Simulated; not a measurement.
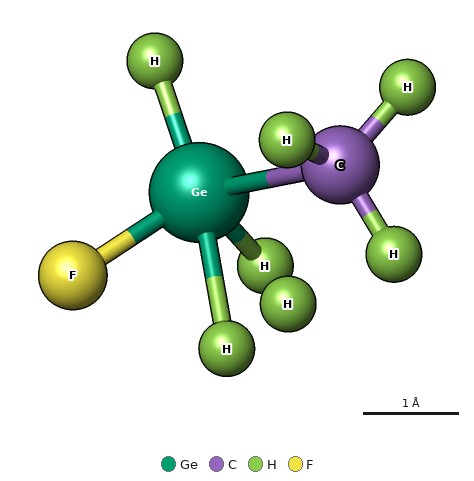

Figure 1. The input geometry (ball-and-stick view, seen at a tilt). Sticks mark near contacts. Bond lengths as drawn: C–Ge 2.31 Å, C–H 1.11 Å, F–Ge 1.68 Å and Ge–H 1.55 to 1.85 Å.

## Geometry relaxation, with input and output: CH$_{7}$FGe (part 1 of 2)

System: CH$_{7}$FGe.
Method: RKS PBE-D4/def2-mTZVP.

The input holds or restrains some coordinates. It belongs to a series of runs on one base structure; here: pulled along the bonds that form and break, towards end B.

**Output**
```
The last accepted step is kept in [file] (removed where the run ends without a failure and the disk answers)
Engine: dft, aarch64-unknown-linux-gnu
Functional definition: PBE
  parameter kappa = 0.804
  parameter beta = 0.06672455060314922
  exchange = pbe_x(kappa = kappa, mu = beta*pi^2/3)
  correlation = pbe_c(beta = beta)
978 factors; their error is unknown
mean field evaluation 1: about -60360.7520 eV, gradient 7.3e1 eV
mean field evaluation 2: about -60333.2539 eV, gradient 1.2e2 eV
mean field evaluation 4: about -60371.0245 eV, gradient 1.3e1 eV
mean field evaluation 8: about -60371.3056 eV, gradient 2.0e-1 eV
mean field evaluation 16: about -60371.2631 eV, gradient 2.2e-4 eV
mean field -60371.26310143 eV, -2218.6029978655 hartree, gradient 5.8e-5 eV, S^2 0.000000; 0 other end points of the search recorded, 0 dependent functions left out
the calculation of the forces begins
reference -60371.26313998 eV, -2218.6029992826 hartree; 27, 27 occupied and 68, 68 virtual orbitals, 978 factors
relax step   1: F+E_penalty+E_count = -60371.42618543 eV  Δ(F+E_penalty+E_count) = +0.000e0 eV  max|allowed force component| = 4.335e0 eV/Å  E_restraint = 25.68695809 eV  max|allowed force component, restraints' pulls added| = 2.553e1 eV/Å  Δτ_max = 0.0000 Å  (27 SCF iters, accepted)
  distance Ge 0 - H 8 = 1.8500 Å
  distance H 9 - C 1 = 1.5886 Å
  distance Ge 0 - C 1 = 2.3100 Å
  distance H 9 - H 8 = 1.0409 Å
these checks for a lower state are left out or cut short: starts, cluster_reference, orbital_swaps, neighbouring_geometries, increment
978 factors; their error is unknown
mean field -60369.29985376 eV, -2218.5308498444 hartree, gradient 2.4e-5 eV, S^2 0.000000; 0 other end points of the search recorded, 0 dependent functions left out
[... from here on the field's lines of each further geometry are left out, up to the last ...]
relax step   2: F+E_penalty+E_count = -60369.45017816 eV  Δ(F+E_penalty+E_count) = +1.976e0 eV  max|allowed force component| = 4.176e0 eV/Å  E_restraint = 11.68421354 eV  max|allowed force component, restraints' pulls added| = 1.483e1 eV/Å  Δτ_max = 0.1949 Å  (36 SCF iters, accepted)
relax step   3: F+E_penalty+E_count = -60369.00703122 eV  Δ(F+E_penalty+E_count) = +4.431e-1 eV  max|allowed force component| = 4.151e0 eV/Å  E_restraint = 3.37922350 eV  max|allowed force component, restraints' pulls added| = 9.105e0 eV/Å  Δτ_max = 0.1948 Å  (35 SCF iters, accepted)
relax step   4: F+E_penalty+E_count = -60370.43279040 eV  Δ(F+E_penalty+E_count) = -1.426e0 eV  max|allowed force component| = 3.678e0 eV/Å  E_restraint = 0.39345460 eV  max|allowed force component, restraints' pulls added| = 3.678e0 eV/Å  Δτ_max = 0.1948 Å  (35 SCF iters, accepted)
relax step   5: F+E_penalty+E_count = -60372.20115180 eV  Δ(F+E_penalty+E_count) = -1.768e0 eV  max|allowed force component| = 2.434e0 eV/Å  E_restraint = 0.02457132 eV  max|allowed force component, restraints' pulls added| = 2.434e0 eV/Å  Δτ_max = 0.1935 Å  (30 SCF iters, accepted)
relax step   6: F+E_penalty+E_count = -60373.42819491 eV  Δ(F+E_penalty+E_count) = -1.227e0 eV  max|allowed force component| = 1.078e0 eV/Å  E_restraint = 0.00063198 eV  max|allowed force component, restraints' pulls added| = 1.078e0 eV/Å  Δτ_max = 0.1949 Å  (29 SCF iters, accepted)
relax step   7: F+E_penalty+E_count = -60374.08993232 eV  Δ(F+E_penalty+E_count) = -6.617e-1 eV  max|allowed force component| = 7.457e-1 eV/Å  E_restraint = 0.00802553 eV  max|allowed force component, restraints' pulls added| = 7.240e-1 eV/Å  Δτ_max = 0.1949 Å  (28 SCF iters, accepted)
relax step   8: F+E_penalty+E_count = -60374.51942451 eV  Δ(F+E_penalty+E_count) = -4.295e-1 eV  max|allowed force component| = 1.180e0 eV/Å  E_restraint = 0.01971091 eV  max|allowed force component, restraints' pulls added| = 7.513e-1 eV/Å  Δτ_max = 0.1964 Å  (29 SCF iters, accepted)
relax step   9: F+E_penalty+E_count = -60374.76656337 eV  Δ(F+E_penalty+E_count) = -2.471e-1 eV  max|allowed force component| = 1.322e0 eV/Å  E_restraint = 0.03065873 eV  max|allowed force component, restraints' pulls added| = 4.853e-1 eV/Å  Δτ_max = 0.1950 Å  (29 SCF iters, accepted)
relax step  10: F+E_penalty+E_count = -60374.89971692 eV  Δ(F+E_penalty+E_count) = -1.332e-1 eV  max|allowed force component| = 1.141e0 eV/Å  E_restraint = 0.01921840 eV  max|allowed force component, restraints' pulls added| = 2.547e-1 eV/Å  Δτ_max = 0.1999 Å  (28 SCF iters, accepted)
relax step  11: F+E_penalty+E_count = -60374.96878022 eV  Δ(F+E_penalty+E_count) = -6.906e-2 eV  max|allowed force component| = 9.332e-1 eV/Å  E_restraint = 0.02350746 eV  max|allowed force component, restraints' pulls added| = 9.778e-1 eV/Å  Δτ_max = 0.1953 Å  (27 SCF iters, accepted)
relax step  12: F+E_penalty+E_count = -60375.03865320 eV  Δ(F+E_penalty+E_count) = -6.987e-2 eV  max|allowed force component| = 6.881e-1 eV/Å  E_restraint = 0.01296495 eV  max|allowed force component, restraints' pulls added| = 3.393e-1 eV/Å  Δτ_max = 0.2000 Å  (29 SCF iters, accepted)
relax step  13: F+E_penalty+E_count = -60375.08001489 eV  Δ(F+E_penalty+E_count) = -4.136e-2 eV  max|allowed force component| = 4.931e-1 eV/Å  E_restraint = 0.00687149 eV  max|allowed force component, restraints' pulls added| = 1.208e-1 eV/Å  Δτ_max = 0.1999 Å  (29 SCF iters, accepted)
relax step  14: F+E_penalty+E_count = -60375.10204399 eV  Δ(F+E_penalty+E_count) = -2.203e-2 eV  max|allowed force component| = 5.865e-1 eV/Å  E_restraint = 0.00586269 eV  max|allowed force component, restraints' pulls added| = 4.161e-1 eV/Å  Δτ_max = 0.1938 Å  (28 SCF iters, accepted)
the calculation of the forces begins
reference -60374.98925816 eV, -2218.7399315997 hartree; 27, 27 occupied and 68, 68 virtual orbitals, 978 factors
relax step  15: F+E_penalty+E_count = -60375.11605831 eV  Δ(F+E_penalty+E_count) = -1.401e-2 eV  max|allowed force component| = 4.231e-1 eV/Å  E_restraint = 0.00378315 eV  max|allowed force component, restraints' pulls added| = 1.876e-2 eV/Å  Δτ_max = 0.1253 Å  (30 SCF iters, accepted)
  distance Ge 0 - H 8 = 1.5477 Å
  distance H 9 - C 1 = 1.1042 Å
  distance Ge 0 - C 1 = 3.1685 Å
  distance H 9 - H 8 = 1.8719 Å
978 factors; their error is unknown
mean field evaluation 128: about -60346.6409 eV, gradient 1.2e2 eV
```

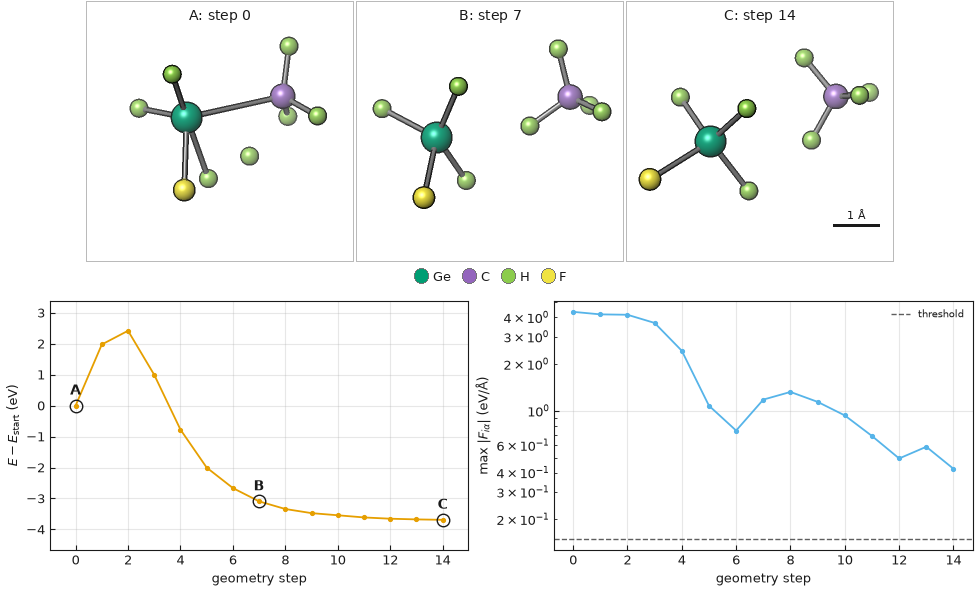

Figure 2. Frames of the restrained relaxation (ball-and-stick view, seen at a tilt) above the curves, on which the letters mark them (the first geometry is step 0 here and step 1 in the log).

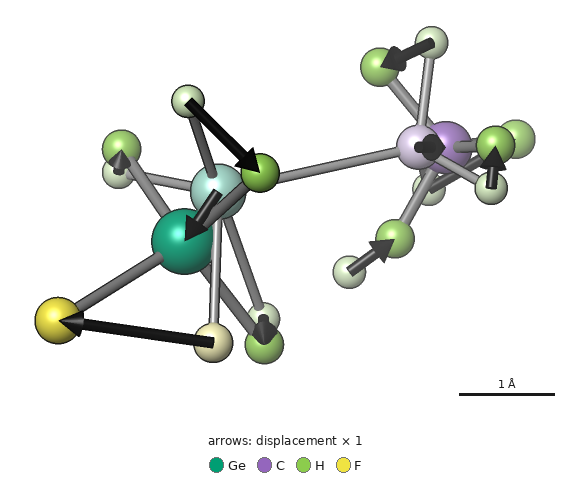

Figure 3. Start (faint) and end (solid) with the displacements as black arrows, at true length (ball-and-stick view, seen at a tilt). The two geometries are laid on each other by the best rigid fit. The largest move after the best rigid fit is that of F7, 1.68 Å. Largest moves by element: F 1.68 Å, H 1.07 Å, Ge 0.63 Å, C 0.47 Å. Distances before and after: Ge1–C2 2.310 → 3.168 Å, C2–H10 1.589 → 1.104 Å, Ge1–H9 1.850 → 1.548 Å, Ge1–F7 1.679 → 1.773 Å. New bonds form: C2–H10 (1.59 → 1.10 Å). Among the angles that change: H6–Ge1–H9 170.0° → 112.3°, F7–Ge1–H9 61.6° → 107.1°, H8–Ge1–H9 78.8° → 111.9°. After 14 geometry steps the energy has fallen by 3.690 eV. The largest force component goes from 4.3 to 0.42 eV/Å. (Atoms are counted from 1 in the order of the input.)

```
mean field -60374.98921834 eV, -2218.7399301365 hartree, gradient 2.3e-5 eV, S^2 0.000000; 1 other end points of the search recorded, 0 dependent functions left out
the calculation of the forces begins
reference -60374.98925816 eV, -2218.7399315997 hartree; 27, 27 occupied and 68, 68 virtual orbitals, 978 factors
Total energy: -60375.11609812 eV, -2218.7445928825 hartree
Atom 0 at    -0.390356     0.278866    -0.433958 Å, force    -0.065040     0.074794    -0.218130 eV/Å
Atom 1 at    -0.229261    -0.173843     2.697886 Å, force    -0.124301    -0.004986     0.167573 eV/Å
Atom 2 at    -0.626695    -0.534331     3.655013 Å, force    -0.005080    -0.002528    -0.014553 eV/Å
Atom 3 at     0.349034    -0.982060     2.231872 Å, force    -0.002837     0.002905    -0.004418 eV/Å
Atom 4 at     0.423777     0.687845     2.879288 Å, force     0.001870    -0.000804    -0.001750 eV/Å
Atom 5 at     0.910626     0.924806     0.089114 Å, force    -0.002612     0.005080    -0.004430 eV/Å
Atom 6 at    -0.594387     0.879042    -2.090018 Å, force    -0.007334    -0.010209    -0.000245 eV/Å
Atom 7 at    -0.301167    -1.259864    -0.546141 Å, force     0.004551    -0.007705     0.012777 eV/Å
Atom 8 at    -1.634272     0.728336     0.369889 Å, force    -0.049134     0.098279    -0.359945 eV/Å
Atom 9 at    -1.071598     0.130603     2.052157 Å, force     0.249916    -0.154826     0.423121 eV/Å
Dipole moment:     0.063920    -0.163920     0.503432 e Å
```

**Trajectory as extended XYZ (Å, eV, eV/Å), 15 frames, from step=1 to step=15**
```
10
Properties=species:S:1:pos:R:3:forces:R:3 step=1 energy=-60371.42618
Ge    0.0000    0.0000    0.0000    1.9209  -2.9055   3.2449
C     0.0000    0.0000    2.3100    2.0764  -0.2698  -1.0328
H    -0.9996   -0.3092    2.6805    0.4394  -0.2885   0.4267
H     0.7676   -0.7111    2.6805   -0.1963   0.1907   0.1276
H     0.2320    1.0203    2.6805   -0.1179  -0.3281  -0.2372
H     1.4616    0.0000   -0.5162    0.1963   0.3781  -0.1531
F    -0.7913    1.3709   -0.5594   -0.3538   3.0154  -1.8476
H    -0.7300   -1.2648   -0.5162    0.0587  -0.0902   0.1140
H    -1.7264    0.3188    0.5833   -1.4899  -0.0684   3.6922
H    -1.3782    0.2545    1.5621   -2.5338   0.3664  -4.3348
10
Properties=species:S:1:pos:R:3:forces:R:3 step=2 energy=-60369.45018
Ge   -0.0473   -0.0139   -0.1286    0.9431  -1.9885   3.6812
C    -0.0425    0.0074    2.4295    3.2211   0.1594  -2.1519
H    -1.0175   -0.3188    2.7021   -1.1062  -0.9226   1.8765
H     0.7653   -0.7106    2.6872   -0.6303   0.0267   0.1962
H     0.2300    1.0295    2.6874   -0.2570   0.0885   0.2661
H     1.4624    0.0048   -0.5203    0.0290   0.4674  -0.0998
F    -0.7986    1.4131   -0.5877    0.2638   3.6633  -2.2908
H    -0.7375   -1.2760   -0.5225   -0.1220  -1.0636  -0.3020
H    -1.7183    0.3120    0.4424   -1.5906  -0.5528   3.0003
H    -1.2602    0.2320    1.7156   -0.7510   0.1222  -4.1757
10
Properties=species:S:1:pos:R:3:forces:R:3 step=3 energy=-60369.00703
Ge   -0.1279   -0.0197   -0.2544   -0.5252  -0.8531   2.6445
C    -0.0670    0.0237    2.5517    0.7013   0.3998  -1.8402
H    -1.0456   -0.3389    2.7575   -1.2828  -1.0628   3.3870
H     0.7518   -0.7127    2.6932   -0.9195  -0.0358  -0.5411
H     0.2251    1.0423    2.7027   -0.2054   0.5798   0.8617
H     1.4507    0.0153   -0.5179   -0.6474   0.3461   0.3740
F    -0.7820    1.4893   -0.6389    0.8034   4.1512  -2.8039
H    -0.7444   -1.3110   -0.5360    0.0985  -2.1473  -1.0752
H    -1.7153    0.2829    0.3102   -0.6409  -1.0624   1.5683
H    -1.1098    0.2081    1.8371    2.6179  -0.3156  -2.5751
```

The PBE-D4/def2-mTZVP relaxation behind this (10 atoms in its input) needed 22 s on 2 threads of Arm Neoverse V2, with a peak memory of 0.17 GiB. The command was `dft run input.yaml --threads 2 --pin off --max-ram 3072MiB --backend cpu --events-out ev --progress --plain --runs-dir out`. The host was shared, so the time is rough. The program was a development build.
